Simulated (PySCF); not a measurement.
# C$_{5}$H$_{12}$Si$_{2}$: NMR shielding calculation

- system: C$_{5}$H$_{12}$Si$_{2}$, SMILES C#C[C@@H]([SiH3])[C@H](C)[SiH3]
- method: GIAO PBE0/pcSseg-1 NMR shielding, non-relativistic, gas phase (PySCF 2.14.0)

The geometry comes from this level: GFN2-xTB, MD frame at 800 fs, 600 K. It belongs to a series of runs on one base structure; here: MD frame at 800 fs, 600 K. Figures and captions count atoms from 1; the log counts them from 0 in places.

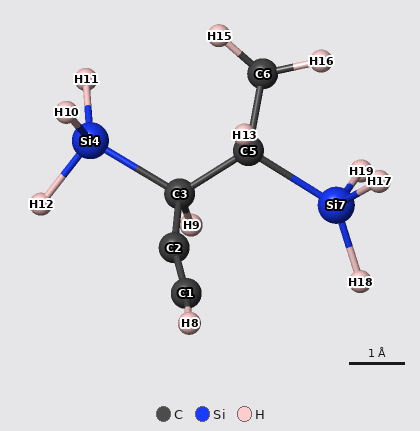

Fig. 1: The structure (ball-and-stick view, seen at a tilt; atoms are numbered from 1 in the order of the input).

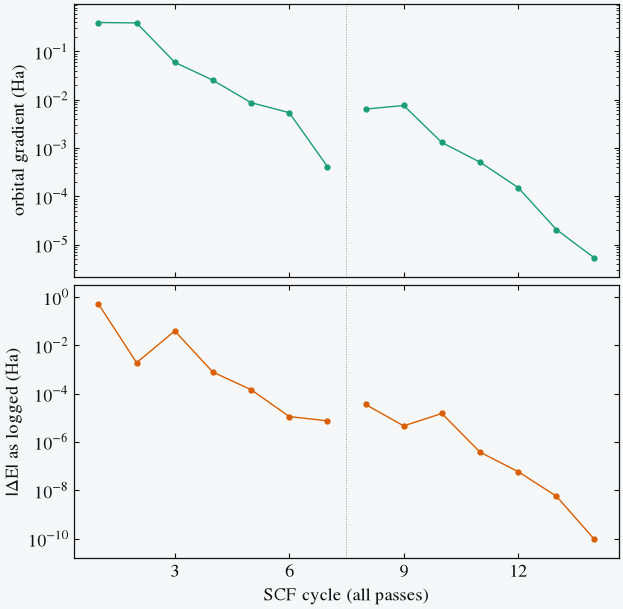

Fig. 2: Convergence of the self-consistent field: orbital gradient and size of the energy change against the SCF cycle. The dotted line marks the change from a coarse to the final integration grid. The first 7 cycles use a coarse grid, the final grid takes over at cycle 8, and the field converges after 14 cycles in all.

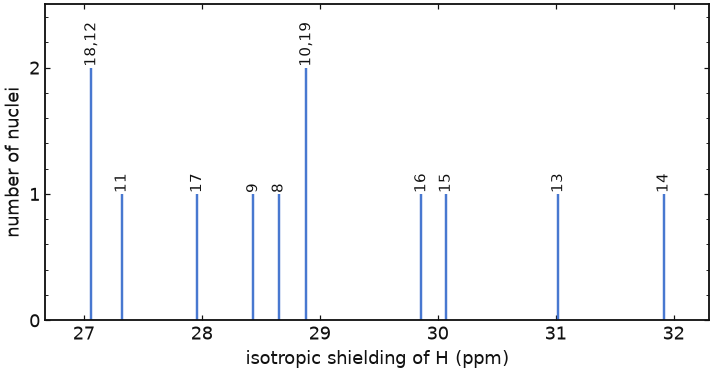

Fig. 3: Isotropic shieldings of the hydrogen nuclei in this fixed geometry, labelled by atom number; shielding grows to the right, so chemical shift grows to the left. The least shielded is H18 (27.0 ppm), the most shielded H14 (31.9 ppm).

These pictures come from the run below.

**Input file**
```
{"job": {"kind": "nmr", "xc": "PBE0", "basis": "pcSseg-1", "pop": false}, "charge": 0, "multiplicity": 1}
C      1.706500     2.033900    -1.552300
C      1.543800     1.069500    -0.808700
C      0.999000     0.018400     0.059000
Si     2.441800    -0.747500     1.014500
C     -0.054000     0.744100     0.878700
C     -0.578300     0.152300     2.211800
Si    -1.611500     1.165400    -0.137000
H      2.031700     2.962200    -2.001500
H      0.456400    -0.736100    -0.599400
H      3.292300     0.149300     1.644300
H      2.097900    -1.788400     2.027300
H      3.158700    -1.361200    -0.177500
H      0.385600     1.606200     1.259000
H     -0.962500    -0.803100     2.050200
H      0.250400     0.066900     2.930100
H     -1.496900     0.714500     2.462500
H     -1.905900     2.481200     0.408000
H     -2.065900     1.219700    -1.543900
H     -2.519100     0.165700     0.366600
```

The first line tells a small driver script what to run in PySCF; the rest is the geometry in Å.

Launched with:
```bash
OMP_NUM_THREADS=1 python <driver script> task.json out
```

**The program's output**
```
coarse grid: 16120 points
cycle   1  E = -775.9745569104  dE =  5.120e-01  |g| = 3.947e-01  |ddm| = 3.923e+00
cycle   2  E = -775.9764639822  dE = -1.907e-03  |g| = 3.868e-01  |ddm| = 8.989e-01
cycle   3  E = -776.0157586930  dE = -3.929e-02  |g| = 5.940e-02  |ddm| = 4.758e-01
cycle   4  E = -776.0165325528  dE = -7.739e-04  |g| = 2.527e-02  |ddm| = 9.456e-02
cycle   5  E = -776.0166784805  dE = -1.459e-04  |g| = 8.680e-03  |ddm| = 3.127e-02
cycle   6  E = -776.0166897383  dE = -1.126e-05  |g| = 5.389e-03  |ddm| = 9.990e-03
cycle   7  E = -776.0166972227  dE = -7.484e-06  |g| = 4.144e-04  |ddm| = 4.423e-03
final grid: 144360 points
cycle   8  E = -776.0594414893  dE = -3.558e-05  |g| = 6.392e-03  |ddm| = 3.565e-02
cycle   9  E = -776.0594368602  dE =  4.629e-06  |g| = 7.588e-03  |ddm| = 1.369e-02
cycle  10  E = -776.0594519457  dE = -1.509e-05  |g| = 1.302e-03  |ddm| = 7.875e-03
cycle  11  E = -776.0594523250  dE = -3.793e-07  |g| = 5.100e-04  |ddm| = 1.477e-03
cycle  12  E = -776.0594523840  dE = -5.904e-08  |g| = 1.521e-04  |ddm| = 4.716e-04
cycle  13  E = -776.0594523898  dE = -5.733e-09  |g| = 2.064e-05  |ddm| = 1.654e-04
cycle  14  E = -776.0594523899  dE = -9.209e-11  |g| = 5.316e-06  |ddm| = 2.624e-05
converged SCF energy = -776.0594523899

GIAO shielding tensors (ppm)
atom      isotropic    diamagn.    paramagn.     s11        s22        s33       span
  0 C      102.719     258.778    -156.059     27.290     42.267    238.601    211.311
  1 C       86.125     270.233    -184.108    -23.790    -11.611    293.775    317.566
  2 C      160.257     245.985     -85.728    146.444    165.202    169.125     22.681
  3 Si     426.754     878.981    -452.228    379.153    432.214    468.894     89.741
  4 C      158.536     252.343     -93.808    129.799    168.672    177.136     47.337
  5 C      163.548     251.288     -87.740    146.619    161.421    182.604     35.984
  6 Si     416.693     880.570    -463.877    326.314    423.829    499.934    173.620
  7 H       28.651      30.953      -2.302     23.428     24.130     38.395     14.967
  8 H       28.436      30.812      -2.376     24.895     27.178     33.235      8.339
  9 H       28.876      29.798      -0.922     25.557     26.918     34.153      8.595
 10 H       27.320      28.407      -1.086     23.461     26.028     32.473      9.012
 11 H       27.076      26.934       0.142     23.455     25.295     32.480      9.025
 12 H       31.022      36.485      -5.463     27.050     31.818     34.197      7.147
 13 H       31.915      33.838      -1.923     29.141     29.338     37.265      8.123
 14 H       30.069      30.277      -0.208     25.099     28.556     36.553     11.453
 15 H       29.861      29.865      -0.004     24.841     29.081     35.660     10.819
 16 H       27.960      30.416      -2.456     24.089     25.675     34.115     10.026
 17 H       27.049      29.005      -1.955     23.216     25.561     32.371      9.155
 18 H       28.895      31.214      -2.319     24.377     28.723     33.585      9.208
```

**Results in brief**

```json
{"quantity": "outcome", "value": "converged"}
{"quantity": "total energy", "value": "−776.059452 hartree"}
{"quantity": "HOMO", "value": "−7.63 eV"}
{"quantity": "LUMO", "value": "−0.23 eV"}
{"quantity": "dipole moment", "value": "0.69 D"}
{"quantity": "isotropic shielding, C", "value": "86.1 to 163.5 ppm"}
{"quantity": "isotropic shielding, Si", "value": "416.7 to 426.8 ppm"}
{"quantity": "isotropic shielding, H", "value": "27.0 to 31.9 ppm"}
{"quantity": "hardware", "value": "1 CPU thread, shared host"}
{"quantity": "wall time", "value": "27 s"}
{"quantity": "peak memory", "value": "0.85 GiB"}
```

Hardware: one thread of Arm Neoverse V1. The machine was shared with other jobs.
